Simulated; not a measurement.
**Run report: Sb, geometry relaxation**

System: Sb (2 atoms in the cell).
Method: DFT, PBE, PAW with the program's default frozen-core files, scalar-relativistic, no spin polarisation.

The structure was built on a prototype by a generator; it need not be a known phase. It belongs to a series of runs on one base structure; here: bulk cell relaxed.

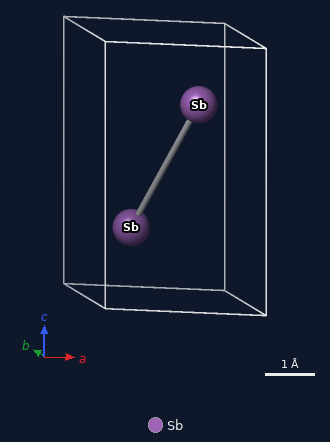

*The input geometry (ball-and-stick view of the cell of the calculation, seen slightly off an axis). An atom can appear more than once, as a periodic image.*

**Input file**
```yaml
crystal:
  lattice:
    - [3.4175440961, 0.0, 0.0]
    - [-1.7087720481, 2.9596800058, 0.0]
    - [0.0, 0.0, 5.5364214357]
  atoms:
    - { symbol: Sb, position: [0.3333333333, 0.6666666667, 0.25] }
    - { symbol: Sb, position: [0.6666666667, 0.3333333333, 0.75] }
kpoints:
  mp_grid: { grid: [15, 15, 8] }
scf:
  occupations: { method: fermi_dirac, width: 0.05 }
hamiltonian:
  xc: pbe
  pseudopotentials: { kind: paw }
output:
  forces: true
  stress: true
relax:
  f_tol: 0.005
  max_steps: 40
  cell: {}
```

Run on 1 thread of Intel Xeon (Sapphire Rapids), 64 GiB of memory available, shared host.

Launched with:
```bash
dft run input.yaml --threads 1 --pin off --max-ram 3584MiB --backend cpu --events-out ev --progress --plain --runs-dir out
```

**What the program printed**
```
Engine: dft, x86_64-unknown-linux-gnu
Pseudopotentials: kind: paw
Pseudopotential: Sb, paw, valence charge 15, recommended cutoff 420 eV (normal), Sb.paw
Functional definition: PBE
  parameter kappa = 0.804
  parameter beta = 0.06672455060314922
  exchange = pbe_x(kappa = kappa, mu = beta*pi^2/3)
  correlation = pbe_c(beta = beta)
Crystal: 2 atoms, lattice volume = 56.000 Å³
Basis set: ecut = 420 eV, 1099 PW (Γ), exchange–correlation on 48×48×80 points (8 copies of the dense FFT grid, shifted against one another)
Bands: 19, of which v1, the nominal top of the filled ones, is band 15 counted from 1 (14 counted from 0)
Symmetry: 24 space group operations
Space group: P63/mmc (ITA 194), of the structure as read, at distance tolerance 3.8e-5 Å
k-points: 135 of 1800
Non-local potential: Sb, projectors of the file, l = 0: 2, l = 1: 2, l = 2: 2, l = 3: 2
PAW form: soft (Blöchl's): semilocal exchange-correlation on the pseudo side does not see the compensation charge
PAW one-centre angular grid: Sb, 590 points (default); XC on 64 Gauss nodes
Initial density: superposition of atomic densities (neutral atoms: chi_scale 0, normalization atom), corrected by the library's trained network
Initial wavefunctions: pseudopotential atomic-orbital guess
Functional: x = pbe(κ = 0.804, μ = 0.2195149727645171), c = pbe(β = 0.06672455060314922)
SCF iter   1: F=—  HF=-12968.422113 eV  |F-HF|=—  |Δ(HF+E_count)|=         —  Δρ=1.28e-3  dr2=5.47e-4  ethr=1.77e-3  ⟨swp⟩=5.8  Hψ=12548  notcnv=0
preconditioner: auto → Kerker (q_TF=auto, 2.459 Å⁻¹)  [metal: Δε(μ)=0.013 eV  Ē_g=8.326 eV  σ=0.050 eV  W_gap=0.06  n_scr=22 (ndim 8)  ℏωp=15.7 eV  f_vac=0.000  D(μ)=1.45/eV (n_scr^D=8)]
SCF iter   2: F=—  HF=-12968.420836 eV  |F-HF|=—  |Δ(HF+E_count)|=   1.28e-3  Δρ=8.14e-4  dr2=2.29e-4  ethr=1.82e-6  ⟨swp⟩=2.5  Hψ=5727  notcnv=0
SCF iter   3: F=—  HF=-12968.420958 eV  |F-HF|=—  |Δ(HF+E_count)|=   1.21e-4  Δρ=4.74e-4  dr2=8.46e-5  ethr=7.62e-7  ⟨swp⟩=2.0  Hψ=3535  notcnv=0
SCF iter   4: F=—  HF=-12968.421027 eV  |F-HF|=—  |Δ(HF+E_count)|=   6.94e-5  Δρ=1.51e-4  dr2=9.03e-6  ethr=2.82e-7  ⟨swp⟩=2.0  Hψ=3265  notcnv=0
SCF iter   5: F=—  HF=-12968.421033 eV  |F-HF|=—  |Δ(HF+E_count)|=   5.62e-6  Δρ=6.26e-5  dr2=1.36e-6  ethr=3.01e-8  ⟨swp⟩=2.0  Hψ=2937  notcnv=0
SCF iter   6: F=—  HF=-12968.421032 eV  |F-HF|=—  |Δ(HF+E_count)|=   5.71e-7  Δρ=1.99e-5  dr2=1.51e-7  ethr=4.53e-9  ⟨swp⟩=2.1  Hψ=4147  notcnv=0
SCF iter   7: F=-12968.421032 eV  HF=-12968.421032 eV  |F-HF|=3.17e-10  |Δ(HF+E_count)|=   8.87e-8  Δρ=1.61e-6  dr2=8.16e-10  ethr=3.33e-10  ⟨swp⟩=4.9  Hψ=9273  notcnv=0
SCF 1 converged in 7 iterations: F = -12968.421032 eV  dr2 = 8.16e-10
  greatest PAW one-centre occupation: 0.996 electrons in one spin orbital (limit 2), on the Sb atom at site 1 (counted from 0), in its partial waves of l = 2
relax step   1: F+E_penalty+E_count = -12968.42103192 eV  Δ(F+E_penalty+E_count) = +0.000e0 eV  max|allowed force component| = 3.007e-17 eV/Å  Δτ_max = 0.0000 Å  P = -1.214 GPa  Ω = 56.000 Å³  (7 SCF iters, dr2 threshold 1.00e-7 eV, accepted)
Crystal: 2 atoms, lattice volume = 54.372 Å³
Initial density: handed on by an earlier stage of this run
Initial wavefunctions: those handed on with the density
iter 1 solved again at ethr=2.21e-7 eV; its pass at ethr=3.10e-3 eV (dr2=6.62e-5 eV) is discarded
SCF iter   1: F=—  HF=-12968.427840 eV  |F-HF|=—  |Δ(HF+E_count)|=         —  Δρ=3.27e-4  dr2=5.86e-5  ethr=2.21e-7  ⟨swp⟩=2.8  Hψ=18440  notcnv=0
preconditioner: auto → Kerker (q_TF=auto, 2.471 Å⁻¹)  [metal: Δε(μ)=0.037 eV  Ē_g=8.464 eV  σ=0.050 eV  W_gap=0.18  n_scr=22 (ndim 8)  ℏωp=15.9 eV  f_vac=0.000  D(μ)=1.55/eV (n_scr^D=8)]
SCF iter   2: F=—  HF=-12968.427850 eV  |F-HF|=—  |Δ(HF+E_count)|=   1.01e-5  Δρ=2.23e-4  dr2=2.98e-5  ethr=1.95e-7  ⟨swp⟩=1.0  Hψ=2569  notcnv=0
SCF iter   3: F=—  HF=-12968.427856 eV  |F-HF|=—  |Δ(HF+E_count)|=   6.60e-6  Δρ=3.56e-5  dr2=9.03e-7  ethr=9.95e-8  ⟨swp⟩=1.8  Hψ=2884  notcnv=0
SCF iter   4: F=-12968.427857 eV  HF=-12968.427857 eV  |F-HF|=8.97e-10  |Δ(HF+E_count)|=   4.10e-7  Δρ=9.87e-6  dr2=4.21e-8  ethr=6.67e-10  ⟨swp⟩=5.0  Hψ=8808  notcnv=0
SCF 2 converged in 4 iterations: F = -12968.427857 eV  dr2 = 4.21e-8
relax step   2: F+E_penalty+E_count = -12968.42785667 eV  Δ(F+E_penalty+E_count) = -6.825e-3 eV  max|allowed force component| = 2.660e-17 eV/Å  Δτ_max = 0.0000 Å  P = +0.519 GPa  Ω = 54.372 Å³  energy of the carried Pulay correction = +3.692e-4 eV  (4 SCF iters, dr2 threshold 2.00e-7 eV, accepted)
Crystal: 2 atoms, lattice volume = 54.737 Å³
iter 1 solved again at ethr=7.49e-8 eV; its pass at ethr=3.10e-3 eV (dr2=2.25e-5 eV) is discarded
SCF iter   1: F=—  HF=-12968.429090 eV  |F-HF|=—  |Δ(HF+E_count)|=         —  Δρ=8.73e-5  dr2=3.24e-6  ethr=7.49e-8  ⟨swp⟩=3.0  Hψ=16901  notcnv=0
preconditioner: auto → Kerker (q_TF=auto, 2.468 Å⁻¹)  [metal: Δε(μ)=0.007 eV  Ē_g=8.438 eV  σ=0.050 eV  W_gap=0.03  n_scr=22 (ndim 8)  ℏωp=15.9 eV  f_vac=0.000  D(μ)=1.57/eV (n_scr^D=10)]
SCF iter   2: F=—  HF=-12968.429089 eV  |F-HF|=—  |Δ(HF+E_count)|=   8.73e-7  Δρ=5.68e-5  dr2=1.49e-6  ethr=1.08e-8  ⟨swp⟩=1.1  Hψ=2579  notcnv=0
SCF iter   3: F=-12968.429089 eV  HF=-12968.429089 eV  |F-HF|=8.53e-9  |Δ(HF+E_count)|=   4.98e-7  Δρ=7.06e-6  dr2=2.72e-8  ethr=6.67e-10  ⟨swp⟩=3.1  Hψ=10267  notcnv=0
SCF 3 converged in 3 iterations: F = -12968.429089 eV  dr2 = 2.72e-8
relax step   3: F+E_penalty+E_count = -12968.42908945 eV  Δ(F+E_penalty+E_count) = -1.233e-3 eV  max|allowed force component| = 6.476e-17 eV/Å  Δτ_max = 0.0000 Å  P = +0.122 GPa  Ω = 54.737 Å³  energy of the carried Pulay correction = +2.853e-4 eV  (3 SCF iters, dr2 threshold 2.00e-7 eV, accepted)
Crystal: 2 atoms, lattice volume = 54.916 Å³
iter 1 solved again at ethr=6.36e-8 eV; its pass at ethr=3.10e-3 eV (dr2=1.91e-5 eV) is discarded
SCF iter   1: F=—  HF=-12968.429536 eV  |F-HF|=—  |Δ(HF+E_count)|=         —  Δρ=1.60e-4  dr2=1.42e-5  ethr=6.36e-8  ⟨swp⟩=3.0  Hψ=17397  notcnv=0
preconditioner: auto → Kerker (q_TF=auto, 2.467 Å⁻¹)  [metal: Δε(μ)=0.007 eV  Ē_g=8.427 eV  σ=0.050 eV  W_gap=0.04  n_scr=22 (ndim 8)  ℏωp=15.8 eV  f_vac=0.000  D(μ)=1.47/eV (n_scr^D=8)]
SCF iter   2: F=—  HF=-12968.429534 eV  |F-HF|=—  |Δ(HF+E_count)|=   1.99e-6  Δρ=1.07e-4  dr2=6.71e-6  ethr=4.72e-8  ⟨swp⟩=1.0  Hψ=2572  notcnv=0
SCF iter   3: F=-12968.429535 eV  HF=-12968.429535 eV  |F-HF|=2.25e-8  |Δ(HF+E_count)|=   3.89e-7  Δρ=1.12e-5  dr2=5.25e-8  ethr=6.67e-10  ⟨swp⟩=3.6  Hψ=10488  notcnv=0
SCF 4 converged in 3 iterations: F = -12968.429535 eV  dr2 = 5.25e-8
relax step   4: F+E_penalty+E_count = -12968.42953483 eV  Δ(F+E_penalty+E_count) = -4.454e-4 eV  max|allowed force component| = 3.238e-17 eV/Å  Δτ_max = 0.0000 Å  P = -0.040 GPa  Ω = 54.916 Å³  energy of the carried Pulay correction = +2.440e-4 eV  (3 SCF iters, dr2 threshold 2.00e-7 eV, accepted)
Crystal: 2 atoms, lattice volume = 54.876 Å³
iter 1 solved again at ethr=1.08e-9 eV; its pass at ethr=3.10e-3 eV (dr2=3.23e-7 eV) is discarded
SCF iter   1: F=—  HF=-12968.429559 eV  |F-HF|=—  |Δ(HF+E_count)|=         —  Δρ=2.27e-5  dr2=1.74e-7  ethr=1.08e-9  ⟨swp⟩=3.0  Hψ=16768  notcnv=0
preconditioner: auto → Kerker (q_TF=auto, 2.467 Å⁻¹)  [metal: Δε(μ)=0.007 eV  Ē_g=8.430 eV  σ=0.050 eV  W_gap=0.03  n_scr=22 (ndim 8)  ℏωp=15.9 eV  f_vac=0.000  D(μ)=1.49/eV (n_scr^D=8)]
SCF iter   2: F=—  HF=-12968.429557 eV  |F-HF|=—  |Δ(HF+E_count)|=   2.46e-6  Δρ=1.41e-5  dr2=7.15e-8  ethr=5.80e-10  ⟨swp⟩=1.1  Hψ=2583  notcnv=0
SCF iter   3: F=-12968.429557 eV  HF=-12968.429557 eV  |F-HF|=4.42e-10  |Δ(HF+E_count)|=   2.49e-8  Δρ=1.36e-6  dr2=9.30e-10  ethr=5.63e-11  ⟨swp⟩=3.1  Hψ=8987  notcnv=0
SCF 5 converged in 3 iterations: F = -12968.429557 eV  dr2 = 9.30e-10
relax step   5: F+E_penalty+E_count = -12968.42955678 eV  Δ(F+E_penalty+E_count) = -2.195e-5 eV  max|allowed force component| = 2.429e-17 eV/Å  Δτ_max = 0.0000 Å  P = -0.002 GPa  Ω = 54.876 Å³  energy of the carried Pulay correction = +2.531e-4 eV  (3 SCF iters, dr2 threshold 1.69e-8 eV, accepted)
Initial wavefunctions: pseudopotential atomic-orbital guess (no wavefunctions were taken with the density)
iter 1 solved again at ethr=2.80e-7 eV; its pass at ethr=3.10e-3 eV (dr2=8.39e-5 eV) is discarded
SCF iter   1: F=—  HF=-12968.429284 eV  |F-HF|=—  |Δ(HF+E_count)|=         —  Δρ=2.79e-5  dr2=5.04e-8  ethr=2.80e-7  ⟨swp⟩=3.0  Hψ=18791  notcnv=0
eigensolver tolerance schedule: the retry pair's looser diagonalisation over-reported the residual by 1662.92 of it (diagonalisation noise at 0.18 of the residual, at the tolerance the schedule requests for it); recorded, not acted on — ethr = c·dr2/N_el stays at c = 1.0e-1
SCF iter   2: F=—  HF=-12968.429282 eV  |F-HF|=—  |Δ(HF+E_count)|=   1.97e-6  Δρ=1.51e-5  dr2=1.57e-8  ethr=1.68e-10  ⟨swp⟩=2.5  Hψ=4761  notcnv=0
SCF iter   3: F=—  HF=-12968.429282 eV  |F-HF|=—  |Δ(HF+E_count)|=   6.02e-8  Δρ=1.22e-6  dr2=3.85e-10  ethr=5.24e-11  ⟨swp⟩=2.0  Hψ=4570  notcnv=0
SCF iter   4: F=—  HF=-12968.429282 eV  |F-HF|=—  |Δ(HF+E_count)|=  1.84e-10  Δρ=6.37e-7  dr2=1.15e-10  ethr=1.28e-12  ⟨swp⟩=2.0  Hψ=4542  notcnv=0
SCF iter   5: F=—  HF=-12968.429282 eV  |F-HF|=—  |Δ(HF+E_count)|=  3.09e-11  Δρ=2.87e-7  dr2=2.78e-11  ethr=1.00e-12  ⟨swp⟩=2.0  Hψ=4207  notcnv=0
SCF iter   6: F=-12968.429282 eV  HF=-12968.429282 eV  |F-HF|=5.46e-12  |Δ(HF+E_count)|=  2.73e-11  Δρ=7.93e-8  dr2=2.70e-12  ethr=1.00e-12  ⟨swp⟩=5.5  Hψ=9966  notcnv=0
SCF 6 converged in 6 iterations: F = -12968.429282 eV  dr2 = 2.70e-12
relax step   6: F+E_penalty+E_count = -12968.42928172 eV  Δ(F+E_penalty+E_count) = +2.751e-4 eV  max|allowed force component| = 2.313e-17 eV/Å  Δτ_max = 0.0000 Å  P = -0.000 GPa  Ω = 54.876 Å³  stress off target by 5.92e-3 GPa  SCF on the basis re-selected at this cell (its energy is not comparable with the rows above)  (6 SCF iters)
```

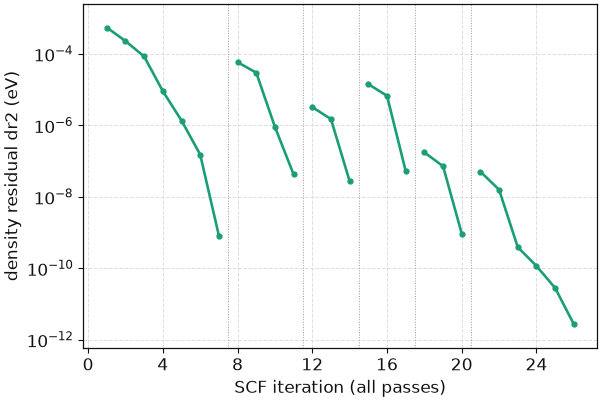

*Convergence of the self-consistent field: density residual dr2 against the SCF iteration. The dotted lines part the SCF passes of the relaxation: geometry steps, rejected trials and re-solves on a re-selected basis.*

The 6 passes take 3 to 7 iterations each, 26 in all.

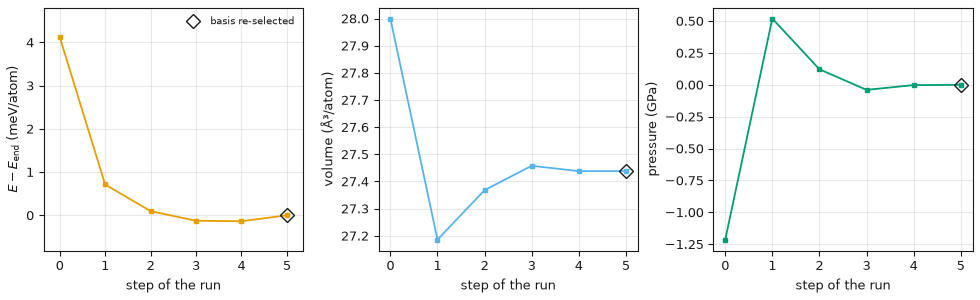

*Progress of the relaxation, step by step (the first geometry is step 0 here and step 1 in the log).*

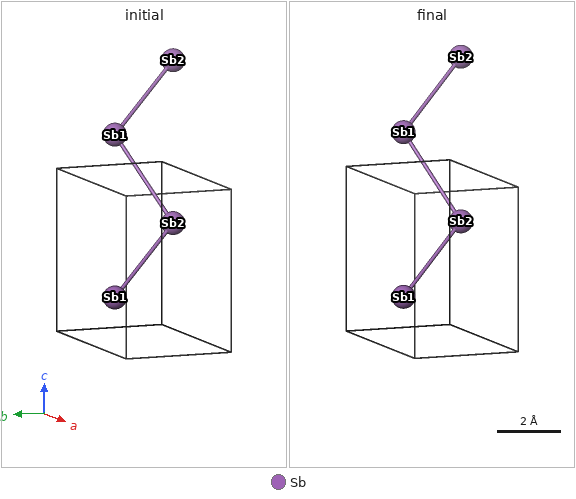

*Before (left) and after (right) the relaxation, at one scale (ball-and-stick view of the cell of the calculation, repeated 1 × 1 × 2, seen at an oblique angle).*

The atoms keep their places relative to the cell (all moves are under 0.005 Å). Cell: a = b 3.418 → 3.365 Å (−1.6 %), c 5.536 → 5.598 Å (+1.1 %). Volume −2.0 %. Distances before and after: Sb1–Sb1 3.418 → 3.365 Å, Sb1–Sb2 3.399 → 3.407 Å. The space group stays P6_3/mmc (No. 194). The energy falls by 4.3 meV per atom in 4 geometry steps. All forces vanish by symmetry, so only the cell relaxes. Pressure: −1.21 GPa at the start and 0.00 GPa at the end. A last SCF at the same geometry on a re-selected plane-wave basis shifts the energy by +0.1 meV per atom. (Atoms are counted from 1 in the order of the input.)

```
basis re-selected at this cell: Δ(F+E_penalty+E_count) = +2.751e-4 eV, ΔP = +0.002 GPa vs the last step (what re-selecting the basis moved, of the pressure what is left beyond the Pulay correction that the steps carried, after the strain that the cell walked since its last selection, with what the two solves' SCF thresholds leave and, on support functions, any second-order correction that the steps lacked; it is no measure of the basis error at this ecutwfc). This SCF's stress stands 5.92e-3 GPa from its target on what of the cell is left free (relax.cell.stress_tol is 5.00e-2 GPa) and its largest allowed force component is 2.31e-17 eV/Å (relax.f_tol is 5.00e-3 eV/Å): within both
SCF converged after 6 iterations
Free energy (F): -12968.429282 eV
Harris-Foulkes:  -12968.429282 eV  (|F-HF|=5.46e-12)
Internal energy: -12968.417650 eV  (E = F + TS)
E sigma→0 (E₀):  -12968.423466 eV
Entropy (-TS):   -0.011631 eV (-5.816 meV/atom)
Fermi energy:    11.438754 eV
--- Per-component energies (eV) ---
  E_band       = -296.989498
  E_kinetic    = 412.550867
  E_local      = -2896.979679  (includes V_loc(G=0)·N_el)
  E_nonlocal   = 722.648809
  E_hartree    = 1321.118276
  E_xc         = -276.855819
  E_vxc        = -192.388093  (∫ρ·V_xc dr)
  E_paw        = -9148.574262  (= ΣΔE_a)
  E_vpaw       = -985.057835  (= ΣTr[D̂ρ^β])
  E_aug_tail   = -0.000003  (compensation charges beyond the density's cutoff)
  E_ewald      = -3102.325841
  E_smearing   = -0.011631  (= −TS)
  E_closure    = 0.000000  (closes the sum)
  Σ components = -12968.429282   (vs F -12968.429282, Δ=0.00e0)
--- Forces (eV/Å), atoms counted from 1 ---
  atom   1  Sb     0.00000000     0.00000000     0.00000000
  atom   2  Sb    -0.00000000    -0.00000000    -0.00000000
  max |Σ_I F_I| component: 6.94e-18 eV/Å
--- Stress (GPa, compression-positive) ---
       -0.002976       0.000000      -0.000000
        0.000000      -0.002976       0.000000
       -0.000000       0.000000       0.005917
  P = ⅓ Tr σ = -0.0000 GPa (-0.000 kbar)
--- Relaxed structure (5 steps of the walk, 5 accepted, 1 SCFs on fresh bases) ---
  F+E_penalty+E_count = -12968.42928172 eV   max|allowed force component| = 2.313e-17 eV/Å   (the final SCF, on the basis selected at the relaxed cell)
  cell:  # Å, volume = 54.8762 Å³
    - [3.3645348005004663, 2.841980737034539e-11, -2.3881445927799663e-30]
    - [-1.6822674002748454, 2.9137726091360023, -2.440946385985229e-19]
    - [-1.1891290795463576e-32, -4.566070611823058e-19, 5.597619989906362]
  atoms:
    - { symbol: Sb, position: [0.3333333333333333, 0.6666666666666666, 0.24999999999999997] }
    - { symbol: Sb, position: [0.6666666666666667, 0.33333333333333326, 0.7499999999999999] }
```

**Trajectory as extended XYZ (Å, eV, eV/Å), 6 frames, from step=1 to step=6**
```
2
Lattice="3.4175 0.0000 0.0000 -1.7088 2.9597 0.0000 0.0000 0.0000 5.5364" Properties=species:S:1:pos:R:3:forces:R:3 step=1 energy=-12968.42103 pressure_GPa=-1.21
Sb    0.0000    1.9731    1.3841    0.0000   0.0000   0.0000
Sb    1.7088    0.9866    4.1523    0.0000   0.0000   0.0000
2
Lattice="3.3694 0.0000 0.0000 -1.6847 2.9180 0.0000 0.0000 0.0000 5.5302" Properties=species:S:1:pos:R:3:forces:R:3 step=2 energy=-12968.42786 pressure_GPa=0.52
Sb    0.0000    1.9453    1.3825    0.0000   0.0000   0.0000
Sb    1.6847    0.9727    4.1476    0.0000   0.0000   0.0000
2
Lattice="3.3713 0.0000 0.0000 -1.6856 2.9196 0.0000 0.0000 0.0000 5.5610" Properties=species:S:1:pos:R:3:forces:R:3 step=3 energy=-12968.42909 pressure_GPa=0.12
Sb    0.0000    1.9464    1.3903    0.0000   0.0000   0.0000
Sb    1.6856    0.9732    4.1708    0.0000   0.0000   0.0000
2
Lattice="3.3639 0.0000 0.0000 -1.6819 2.9132 0.0000 0.0000 0.0000 5.6039" Properties=species:S:1:pos:R:3:forces:R:3 step=4 energy=-12968.42953 pressure_GPa=-0.04
Sb    0.0000    1.9421    1.4010    0.0000   0.0000   0.0000
Sb    1.6819    0.9711    4.2029    0.0000   0.0000   0.0000
2
Lattice="3.3645 0.0000 0.0000 -1.6823 2.9138 0.0000 0.0000 0.0000 5.5976" Properties=species:S:1:pos:R:3:forces:R:3 step=5 energy=-12968.42956 pressure_GPa=-0.00
Sb    0.0000    1.9425    1.3994    0.0000   0.0000   0.0000
Sb    1.6823    0.9713    4.1982    0.0000   0.0000   0.0000
2
Lattice="3.3645 0.0000 0.0000 -1.6823 2.9138 0.0000 0.0000 0.0000 5.5976" Properties=species:S:1:pos:R:3:forces:R:3 step=6 energy=-12968.42928 pressure_GPa=-0.00
Sb    0.0000    1.9425    1.3994    0.0000   0.0000   0.0000
Sb    1.6823    0.9713    4.1982    0.0000   0.0000   0.0000
```

**Key numbers**

```tsv
quantity	value
outcome	converged
space group (tolerance 0.01 Å)	P6₃/mmc (194)
electrons treated	30
free energy	−12968.4293 eV
Fermi energy	11.439 eV
pressure	0.00 GPa
final volume	54.88 Å³
largest force (length of the vector) at the end	under 0.001 eV/Å
final cell	a = 3.365 Å, b = 3.365 Å, c = 5.598 Å, α = 90.00°, β = 90.00°, γ = 120.00°
wall time	20 s
peak memory	0.43 GiB
```
